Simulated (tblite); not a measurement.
**C₆H₁₀OSi: geometry relaxation (part 1 of 4)**

C₆H₁₀OSi, computed with GFN2-xTB geometry optimisation, gas phase (tblite 0.8.0).

It belongs to a series of runs on one base structure; here: H on C replaced by C2H5.

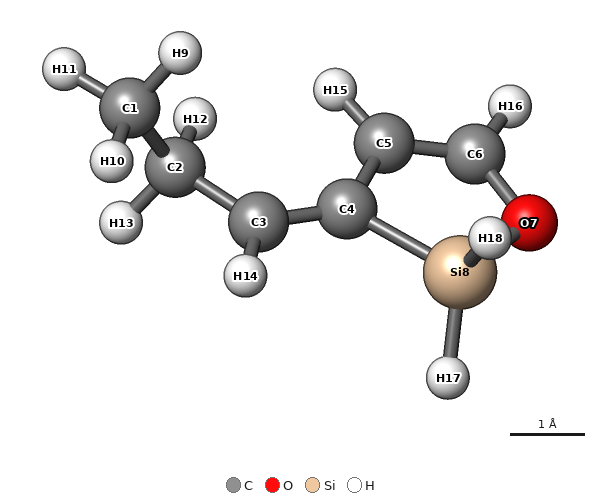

The input geometry (ball-and-stick view, seen at a tilt; atoms are numbered from 1 in the order of the input). Bond lengths as drawn: C–C 1.28 to 1.53 Å, C–H 1.10 to 1.13 Å, C–O 1.36 Å, C–Si 1.87 Å, H–Si 1.44 to 1.45 Å and O–Si 1.74 Å.

### Input file
```
{"job": {"kind": "relax", "xc": "GFN2-xTB", "basis": "xTB"}, "charge": 0, "multiplicity": 1}
C      2.661700     0.128100     0.606600
C      1.665500    -0.365100    -0.447700
C      0.546300     0.585600    -0.477300
C     -0.671800     0.187500    -0.224100
C     -1.203700    -1.122900     0.151800
C     -2.483100    -1.213600     0.221100
O     -3.240700    -0.109700    -0.031600
Si    -2.195000     1.265900    -0.222500
H      2.237500     0.132400     1.618100
H      2.928100     1.185700     0.338200
H      3.546200    -0.533900     0.615800
H      1.355600    -1.414400    -0.241700
H      2.154100    -0.300900    -1.437200
H      0.744700     1.639000    -0.740900
H     -0.518500    -1.962500     0.336300
H     -2.979400    -2.182300     0.509100
H     -2.337600     1.937200    -1.498700
H     -2.218500     2.150200     0.913100
```

The first line tells a small driver script what to run in tblite; the rest is the geometry in Å.

Run on 1 CPU thread, shared host.

Launched with:
```bash
OMP_NUM_THREADS=1 python <driver script> task.json out
```

### Output
```
step      E/eV     max force
  0    -645.56987    4.177
  1    -645.70737    3.183
  2    -645.84282    0.992
  3    -645.89828    0.745
  4    -645.93270    0.658
  5    -645.96774    0.468
  6    -645.98660    0.403
  7    -646.00962    0.555
  8    -646.03641    0.556
  9    -646.05280    0.288
 10    -646.06356    0.227
 11    -646.06996    0.183
 12    -646.07518    0.168
 13    -646.08010    0.168
 14    -646.08413    0.149
 15    -646.08710    0.142
 16    -646.08934    0.144
 17    -646.09098    0.092
 18    -646.09208    0.081
 19    -646.09288    0.062
 20    -646.09359    0.069
 21    -646.09430    0.065
 22    -646.09497    0.061
 23    -646.09560    0.054
 24    -646.09620    0.060
 25    -646.09682    0.067
 26    -646.09744    0.063
 27    -646.09804    0.053
 28    -646.09864    0.061
 29    -646.09930    0.068
 30    -646.10006    0.067
 31    -646.10086    0.065
 32    -646.10155    0.061
 33    -646.10202    0.049
 34    -646.10232    0.036
 35    -646.10257    0.046
 36    -646.10279    0.044
 37    -646.10295    0.028
 38    -646.10306    0.021
 39    -646.10314    0.019
 40    -646.10320    0.025
 41    -646.10327    0.023
 42    -646.10333    0.018
 43    -646.10338    0.017
 44    -646.10343    0.018
 45    -646.10350    0.026
 46    -646.10356    0.026
 47    -646.10361    0.014
 48    -646.10364    0.010
 49    -646.10365    0.010
 50    -646.10367    0.010
```

### Trajectory as extended XYZ (Å, eV, eV/Å), 45 of the 51 frames kept, from step=0 to step=50
```
18
Properties=species:S:1:pos:R:3:forces:R:3 step=0 energy=-645.56987
C     2.6617    0.1281    0.6066    0.5720   0.3130  -0.1190
C     1.6655   -0.3651   -0.4477    1.1270  -0.1750  -0.1060
C     0.5463    0.5856   -0.4773    0.6270   0.2800  -0.3710
C    -0.6718    0.1875   -0.2241   -2.1030   0.0270   0.5350
C    -1.2037   -1.1229    0.1518    4.1530  -0.3730  -0.2540
C    -2.4831   -1.2136    0.2211   -2.9890  -1.1140   0.4750
O    -3.2407   -0.1097   -0.0316    0.5900   0.9280   0.0480
Si   -2.1950    1.2659   -0.2225   -0.8560  -1.0240  -0.2270
H     2.2375    0.1324    1.6181   -0.0220  -0.0310  -0.3630
H     2.9281    1.1857    0.3382    0.0870  -1.0450   0.3900
H     3.5462   -0.5339    0.6158   -0.2530   0.5770  -0.0010
H     1.3556   -1.4144   -0.2417    0.1890   0.8340  -0.2260
H     2.1541   -0.3009   -1.4372    0.0420  -0.3690   0.2940
H     0.7447    1.6390   -0.7409    0.0070  -0.7360   0.1830
H    -0.5185   -1.9625    0.3363   -0.5650   0.3680  -0.0780
H    -2.9794   -2.1823    0.5091    0.0210   1.3460  -0.4120
H    -2.3376    1.9372   -1.4987   -0.3490  -0.0050  -0.1360
H    -2.2185    2.1502    0.9131   -0.2770   0.1980   0.3680
18
Properties=species:S:1:pos:R:3:forces:R:3 step=1 energy=-645.70737
C     2.6698    0.1326    0.6049    0.2300  -0.0300   0.0470
C     1.6816   -0.3676   -0.4493    0.4500   0.2190   0.0390
C     0.5553    0.5897   -0.4826   -1.1280  -0.6230   0.1280
C    -0.7018    0.1878   -0.2164    0.9650   0.3250  -0.0050
C    -1.1444   -1.1282    0.1481   -2.8900   0.1250  -0.0230
C    -2.5258   -1.2295    0.2279    3.1340   0.5200  -0.2040
O    -3.2323   -0.0964   -0.0309    0.1290   0.3590   0.1320
Si   -2.2072    1.2512   -0.2257   -0.8690  -0.2230  -0.0510
H     2.2371    0.1319    1.6129   -0.0160  -0.0280  -0.3380
H     2.9294    1.1708    0.3437    0.2240  -0.5010   0.2470
H     3.5426   -0.5257    0.6158    0.0500   0.3730   0.0260
H     1.3583   -1.4025   -0.2450    0.1870   0.5650  -0.1500
H     2.1547   -0.3061   -1.4330    0.2370  -0.3320   0.0080
H     0.7448    1.6285   -0.7383    0.0870  -0.2970   0.0560
H    -0.5266   -1.9573    0.3352    0.4770  -0.6710   0.1230
H    -2.9791   -2.1631    0.5032   -0.6380   0.2530  -0.0820
H    -2.3426    1.9372   -1.5007   -0.3490  -0.0500  -0.0650
H    -2.2225    2.1530    0.9183   -0.2800   0.0160   0.1120
18
Properties=species:S:1:pos:R:3:forces:R:3 step=2 energy=-645.84282
C     2.6733    0.1330    0.6051    0.0750  -0.0950   0.0450
C     1.6884   -0.3659   -0.4491    0.1640   0.2920   0.0370
C     0.5458    0.5843   -0.4822   -0.2080  -0.4120  -0.0160
C    -0.6972    0.1911   -0.2153    0.0960   0.1310   0.1240
C    -1.1631   -1.1278    0.1473   -0.6070  -0.1330  -0.0330
C    -2.5022   -1.2270    0.2270    0.9480   0.2850  -0.0590
O    -3.2297   -0.0909   -0.0295    0.2190   0.0740   0.1670
Si   -2.2176    1.2468   -0.2267   -0.6360  -0.0580  -0.0020
H     2.2369    0.1316    1.6088   -0.0350  -0.0340  -0.2550
H     2.9317    1.1636    0.3470    0.2740  -0.2590   0.1880
H     3.5425   -0.5208    0.6160    0.1780   0.2540   0.0360
H     1.3606   -1.3952   -0.2469    0.1840   0.4100  -0.1060
H     2.1571   -0.3102   -1.4322    0.2550  -0.2780  -0.0530
H     0.7456    1.6239   -0.7373    0.0340  -0.3330   0.0710
H    -0.5232   -1.9629    0.3362    0.0960  -0.2030   0.0180
H    -2.9853   -2.1576    0.5015   -0.4250   0.4780  -0.1520
H    -2.3467    1.9367   -1.5016   -0.3410  -0.0710  -0.0440
H    -2.2258    2.1536    0.9202   -0.2720  -0.0470   0.0350
18
Properties=species:S:1:pos:R:3:forces:R:3 step=3 energy=-645.89828
C     2.6768    0.1316    0.6059    0.0160  -0.0780  -0.0010
C     1.6956   -0.3595   -0.4485    0.0330   0.1370  -0.0740
C     0.5413    0.5750   -0.4833    0.0480  -0.1350  -0.0510
C    -0.6992    0.1945   -0.2111   -0.1390  -0.0070   0.1280
C    -1.1696   -1.1316    0.1459    0.7410  -0.0110  -0.0730
C    -2.4847   -1.2228    0.2266   -0.5460   0.0680   0.0480
O    -3.2231   -0.0864   -0.0255    0.0720  -0.1690   0.1810
Si   -2.2351    1.2426   -0.2274   -0.2200   0.1660   0.0240
H     2.2361    0.1307    1.6017   -0.0820  -0.0490  -0.0840
H     2.9384    1.1545    0.3525    0.3090   0.0040   0.1290
H     3.5459   -0.5131    0.6168    0.2840   0.0970   0.0440
H     1.3654   -1.3831   -0.2501    0.1580   0.1990  -0.0410
H     2.1632   -0.3177   -1.4327    0.2480  -0.1880  -0.0570
H     0.7465    1.6142   -0.7352    0.0050  -0.2770   0.0560
H    -0.5219   -1.9674    0.3365   -0.0040  -0.0650  -0.0230
H    -2.9955   -2.1431    0.4969   -0.3060   0.4850  -0.1570
H    -2.3557    1.9350   -1.5030   -0.3390  -0.0900  -0.0260
H    -2.2330    2.1531    0.9221   -0.2750  -0.0880  -0.0240
18
Properties=species:S:1:pos:R:3:forces:R:3 step=5 energy=-645.96774
C     2.6851    0.1274    0.6058    0.1170   0.0670  -0.0440
C     1.7093   -0.3465   -0.4544    0.0260  -0.1440  -0.1740
C     0.5379    0.5585   -0.4883   -0.1210   0.0470   0.0290
C    -0.7097    0.1989   -0.1986    0.2690   0.0470  -0.0740
C    -1.1559   -1.1356    0.1411    0.2490  -0.0620   0.0800
C    -2.4744   -1.2125    0.2279   -0.4550  -0.0940   0.0540
O    -3.2158   -0.0877   -0.0097   -0.2320  -0.0370   0.0940
Si   -2.2655    1.2461   -0.2274    0.3830   0.1350   0.0280
H     2.2293    0.1261    1.5890   -0.0850  -0.0790   0.0930
H     2.9661    1.1434    0.3679    0.2450   0.2500   0.0640
H     3.5670   -0.4978    0.6208    0.2010  -0.0820   0.0530
H     1.3810   -1.3580   -0.2560    0.0610  -0.2650   0.0720
H     2.1861   -0.3382   -1.4359    0.1750   0.0120  -0.0580
H     0.7482    1.5869   -0.7297    0.0210   0.1700  -0.0590
H    -0.5172   -1.9805    0.3359   -0.0230   0.0710  -0.0810
H    -3.0303   -2.0994    0.4827   -0.2240   0.0700  -0.0470
H    -2.3895    1.9273   -1.5070   -0.3290  -0.0830  -0.0400
H    -2.2603    2.1479    0.9241   -0.2770  -0.0230   0.0110
18
Properties=species:S:1:pos:R:3:forces:R:3 step=6 energy=-645.98660
C     2.6899    0.1271    0.6049    0.1380   0.1090  -0.0270
C     1.7139   -0.3447   -0.4597    0.0490  -0.1690  -0.0830
C     0.5346    0.5537   -0.4893    0.3360   0.2080  -0.0800
C    -0.7076    0.2013   -0.1960   -0.1010  -0.1500   0.0020
C    -1.1498   -1.1381    0.1412   -0.3400   0.0560   0.0950
C    -2.4768   -1.2101    0.2291    0.0340  -0.0350   0.0090
O    -3.2183   -0.0892   -0.0026   -0.1420   0.1730   0.0350
Si   -2.2680    1.2503   -0.2268    0.3750  -0.0540   0.0160
H     2.2254    0.1230    1.5867   -0.0220  -0.0750   0.0290
H     2.9802    1.1449    0.3743    0.1690   0.1860   0.0640
H     3.5781   -0.4944    0.6231    0.0800  -0.0710   0.0490
H     1.3874   -1.3550   -0.2565    0.0590  -0.3110   0.0730
H     2.1973   -0.3447   -1.4382    0.1210   0.0620  -0.0580
H     0.7491    1.5812   -0.7290    0.0140   0.2180  -0.0750
H    -0.5157   -1.9838    0.3342    0.0160   0.0340  -0.0740
H    -3.0465   -2.0839    0.4772   -0.2190  -0.1270   0.0060
H    -2.4071    1.9231   -1.5091   -0.3080  -0.0800  -0.0350
H    -2.2748    2.1457    0.9249   -0.2610   0.0250   0.0530
18
Properties=species:S:1:pos:R:3:forces:R:3 step=7 energy=-646.00962
C     2.6976    0.1287    0.6037    0.1350   0.0960   0.0050
C     1.7198   -0.3454   -0.4666    0.1510  -0.1460   0.0440
C     0.5383    0.5523   -0.4923    0.1380   0.0700  -0.0330
C    -0.7080    0.2005   -0.1926    0.1860  -0.0980  -0.0690
C    -1.1487   -1.1393    0.1428   -0.5450   0.0290   0.1030
C    -2.4794   -1.2078    0.2305    0.1070   0.0140  -0.0020
O    -3.2226   -0.0875    0.0059    0.0350   0.2960  -0.0110
Si   -2.2647    1.2536   -0.2257    0.2140  -0.1560  -0.0110
H     2.2209    0.1183    1.5841    0.0750  -0.0530  -0.0800
H     2.9988    1.1497    0.3824    0.0630   0.0610   0.0630
H     3.5917   -0.4919    0.6266   -0.0670  -0.0290   0.0430
H     1.3957   -1.3571   -0.2558    0.0760  -0.2480   0.0460
H     2.2118   -0.3509   -1.4420    0.0540   0.0840  -0.0340
H     0.7504    1.5786   -0.7296    0.0300   0.2790  -0.0950
H    -0.5138   -1.9869    0.3310   -0.0220   0.0690  -0.0790
H    -3.0685   -2.0692    0.4712   -0.1430  -0.2350   0.0340
H    -2.4323    1.9169   -1.5119   -0.2610  -0.0920   0.0080
H    -2.2956    2.1436    0.9267   -0.2250   0.0600   0.0710
18
Properties=species:S:1:pos:R:3:forces:R:3 step=8 energy=-646.03641
C     2.7095    0.1325    0.6023    0.0800   0.0270   0.0240
C     1.7298   -0.3499   -0.4740    0.2110  -0.0370   0.1670
C     0.5448    0.5518   -0.4961    0.1480  -0.0270  -0.0340
C    -0.7023    0.1977   -0.1909    0.1920  -0.0940  -0.0680
C    -1.1539   -1.1409    0.1473   -0.5520   0.0440   0.0500
C    -2.4874   -1.2053    0.2326    0.1030   0.0720  -0.0010
O    -3.2270   -0.0798    0.0160    0.2170   0.2950  -0.0420
Si   -2.2547    1.2552   -0.2246   -0.0140  -0.1220  -0.0270
H     2.2173    0.1113    1.5796    0.1800  -0.0090  -0.1770
H     3.0227    1.1578    0.3935   -0.0650  -0.1060   0.0490
H     3.6068   -0.4900    0.6319   -0.1830   0.0220   0.0320
H     1.4074   -1.3661   -0.2538    0.1300  -0.0560  -0.0110
H     2.2305   -0.3560   -1.4474   -0.0340   0.0750   0.0250
H     0.7526    1.5827   -0.7328    0.0290   0.1450  -0.0750
H    -0.5130   -1.9877    0.3249   -0.0880   0.0760  -0.0670
H    -3.0974   -2.0567    0.4646   -0.0140  -0.2370   0.0370
H    -2.4686    1.9071   -1.5149   -0.1810  -0.1200   0.0860
H    -2.3259    2.1423    0.9301   -0.1590   0.0520   0.0310
18
Properties=species:S:1:pos:R:3:forces:R:3 step=9 energy=-646.05280
C     2.7186    0.1354    0.6016    0.0290  -0.0330   0.0150
C     1.7399   -0.3537   -0.4762    0.1810   0.0540   0.1630
C     0.5527    0.5516   -0.4992    0.0720  -0.1050  -0.0030
C    -0.6957    0.1941   -0.1911    0.1490  -0.0290  -0.0670
C    -1.1630   -1.1412    0.1510   -0.2860   0.0350  -0.0130
C    -2.4954   -1.2030    0.2343   -0.0110   0.0860   0.0110
O    -3.2267   -0.0704    0.0220    0.2100   0.1790  -0.0390
Si   -2.2469    1.2553   -0.2243   -0.0930  -0.0110  -0.0100
H     2.2180    0.1065    1.5740    0.1970   0.0240  -0.1450
H     3.0374    1.1622    0.4015   -0.1200  -0.1590   0.0230
H     3.6139   -0.4889    0.6360   -0.1630   0.0160   0.0250
H     1.4177   -1.3736   -0.2524    0.1670   0.0840  -0.0410
H     2.2422   -0.3577   -1.4504   -0.0660   0.0540   0.0660
H     0.7546    1.5879   -0.7362    0.0300  -0.0140  -0.0470
H    -0.5147   -1.9862    0.3195   -0.1540   0.0730  -0.0520
H    -3.1163   -2.0525    0.4609    0.0820  -0.1500   0.0230
H    -2.4961    1.8983   -1.5151   -0.1220  -0.1260   0.1200
H    -2.3490    2.1422    0.9326   -0.1010   0.0230  -0.0260
18
Properties=species:S:1:pos:R:3:forces:R:3 step=10 energy=-646.06356
C     2.7250    0.1368    0.6012   -0.0010  -0.0590  -0.0020
C     1.7495   -0.3554   -0.4751    0.0830   0.0870   0.0850
C     0.5597    0.5501   -0.5014    0.0120  -0.1050   0.0240
C    -0.6895    0.1911   -0.1925    0.0310   0.0220  -0.0510
C    -1.1723   -1.1408    0.1532   -0.0030   0.0490  -0.0660
C    -2.5026   -1.2005    0.2359   -0.0880   0.0690   0.0180
O    -3.2233   -0.0614    0.0251    0.0800   0.0400  -0.0180
Si   -2.2423    1.2557   -0.2241   -0.0500   0.0780   0.0160
H     2.2221    0.1039    1.5683    0.1470   0.0370  -0.0310
H     3.0447    1.1625    0.4069   -0.1130  -0.1160  -0.0110
H     3.6158   -0.4883    0.6392   -0.0630  -0.0310   0.0180
H     1.4274   -1.3773   -0.2521    0.1760   0.1370  -0.0410
H     2.2485   -0.3576   -1.4510   -0.0510   0.0430   0.0700
H     0.7563    1.5910   -0.7394    0.0320  -0.1420  -0.0230
H    -0.5192   -1.9835    0.3148   -0.1790   0.0380  -0.0350
H    -3.1266   -2.0526    0.4589    0.1320  -0.0450   0.0070
H    -2.5162    1.8901   -1.5130   -0.0890  -0.1060   0.1000
H    -2.3658    2.1424    0.9335   -0.0570   0.0060  -0.0590
18
Properties=species:S:1:pos:R:3:forces:R:3 step=11 energy=-646.06996
C     2.7287    0.1365    0.6009   -0.0010  -0.0520   0.0000
C     1.7563   -0.3548   -0.4729   -0.0110   0.0660   0.0010
C     0.5641    0.5475   -0.5021   -0.0250  -0.0650   0.0380
C    -0.6860    0.1899   -0.1943   -0.0580   0.0470  -0.0350
C    -1.1781   -1.1395    0.1531    0.1310   0.0570  -0.0850
C    -2.5074   -1.1978    0.2370   -0.0860   0.0430   0.0140
O    -3.2202   -0.0554    0.0264   -0.0540  -0.0380   0.0020
Si   -2.2406    1.2572   -0.2237    0.0200   0.0940   0.0350
H     2.2272    0.1032    1.5648    0.0820   0.0330   0.0790
H     3.0463    1.1604    0.4096   -0.0720  -0.0340  -0.0370
H     3.6155   -0.4887    0.6413    0.0320  -0.0760   0.0100
H     1.4362   -1.3767   -0.2528    0.1530   0.0980  -0.0210
H     2.2509   -0.3566   -1.4500   -0.0150   0.0470   0.0410
H     0.7580    1.5899   -0.7416    0.0370  -0.1780  -0.0140
H    -0.5251   -1.9814    0.3117   -0.1590  -0.0040  -0.0240
H    -3.1295   -2.0537    0.4581    0.1380   0.0210  -0.0010
H    -2.5289    1.8837   -1.5099   -0.0790  -0.0730   0.0500
H    -2.3760    2.1428    0.9330   -0.0340   0.0140  -0.0540
18
Properties=species:S:1:pos:R:3:forces:R:3 step=13 energy=-646.08010
C     2.7353    0.1336    0.6012    0.0270   0.0030   0.0460
C     1.7661   -0.3508   -0.4703   -0.0790  -0.0320  -0.0580
C     0.5687    0.5401   -0.5012   -0.0470   0.0240   0.0300
C    -0.6844    0.1906   -0.1984   -0.1030   0.0360  -0.0040
C    -1.1846   -1.1340    0.1481    0.0710   0.0220  -0.0520
C    -2.5140   -1.1904    0.2389    0.0310   0.0210  -0.0210
O    -3.2196   -0.0474    0.0291   -0.1540  -0.0440   0.0270
Si   -2.2376    1.2630   -0.2210    0.0130  -0.0010   0.0250
H     2.2390    0.1036    1.5646    0.0010   0.0080   0.1680
H     3.0465    1.1560    0.4119    0.0220   0.0760  -0.0570
H     3.6183   -0.4937    0.6450    0.0960  -0.0850  -0.0170
H     1.4586   -1.3717   -0.2546    0.0480  -0.0900   0.0240
H     2.2552   -0.3523   -1.4471    0.0460   0.0810  -0.0360
H     0.7631    1.5783   -0.7460    0.0500  -0.0640  -0.0220
H    -0.5420   -1.9802    0.3054   -0.0530  -0.0740  -0.0170
H    -3.1278   -2.0532    0.4565    0.0940   0.0570   0.0060
H    -2.5547    1.8698   -1.5037   -0.0640  -0.0020  -0.0480
H    -2.3948    2.1451    0.9301    0.0010   0.0640   0.0090
18
Properties=species:S:1:pos:R:3:forces:R:3 step=14 energy=-646.08413
C     2.7390    0.1322    0.6027    0.0270   0.0230   0.0570
C     1.7688   -0.3495   -0.4703   -0.0400  -0.0700  -0.0190
C     0.5693    0.5367   -0.5000   -0.0310   0.0350   0.0140
C    -0.6856    0.1919   -0.2005   -0.0590   0.0170   0.0060
C    -1.1862   -1.1309    0.1444   -0.0170  -0.0110  -0.0210
C    -2.5161   -1.1861    0.2392    0.0680   0.0210  -0.0370
O    -3.2228   -0.0447    0.0312   -0.1070  -0.0130   0.0320
Si   -2.2365    1.2657   -0.2192   -0.0680  -0.0380   0.0000
H     2.2447    0.1041    1.5684    0.0050  -0.0010   0.1250
H     3.0472    1.1556    0.4116    0.0490   0.0580  -0.0420
H     3.6219   -0.4979    0.6463    0.0550  -0.0370  -0.0290
H     1.4704   -1.3714   -0.2549   -0.0010  -0.1470   0.0240
H     2.2585   -0.3483   -1.4467    0.0460   0.0900  -0.0410
H     0.7668    1.5712   -0.7486    0.0500   0.0230  -0.0290
H    -0.5512   -1.9816    0.3020   -0.0020  -0.0800  -0.0220
H    -3.1248   -2.0514    0.4558    0.0570   0.0370   0.0140
H    -2.5686    1.8631   -1.5019   -0.0480   0.0160  -0.0600
H    -2.4036    2.1478    0.9289    0.0170   0.0780   0.0280
18
Properties=species:S:1:pos:R:3:forces:R:3 step=15 energy=-646.08710
C     2.7422    0.1315    0.6048    0.0140   0.0220   0.0450
C     1.7702   -0.3499   -0.4704    0.0080  -0.0760   0.0310
C     0.5691    0.5348   -0.4987   -0.0060   0.0230  -0.0020
C    -0.6873    0.1933   -0.2021   -0.0060   0.0060   0.0080
C    -1.1874   -1.1289    0.1412   -0.0650  -0.0310   0.0010
C    -2.5171   -1.1825    0.2388    0.0600   0.0130  -0.0380
O    -3.2270   -0.0430    0.0332   -0.0390   0.0080   0.0330
Si   -2.2371    1.2673   -0.2178   -0.1330  -0.0400  -0.0170
H     2.2493    0.1044    1.5736    0.0270  -0.0040   0.0550
H     3.0484    1.1563    0.4105    0.0560   0.0090  -0.0190
H     3.6255   -0.5019    0.6467    0.0000   0.0190  -0.0320
H     1.4793   -1.3740   -0.2548   -0.0250  -0.1400   0.0070
H     2.2616   -0.3434   -1.4470    0.0250   0.0830  -0.0100
H     0.7705    1.5663   -0.7512    0.0430   0.0700  -0.0260
H    -0.5584   -1.9840    0.2990    0.0240  -0.0630  -0.0300
H    -3.1211   -2.0496    0.4557    0.0190   0.0100   0.0210
H    -2.5798    1.8583   -1.5015   -0.0330   0.0200  -0.0500
H    -2.4098    2.1512    0.9284    0.0300   0.0710   0.0230
```

Time and hardware: the GFN2-xTB geometry optimisation behind this (18 atoms in its input) needed 0.94 s (wall time) on one thread of Intel Xeon at 2.5 GHz, with a peak memory of 0.18 GiB. The machine was shared with other jobs, which can slow a run.
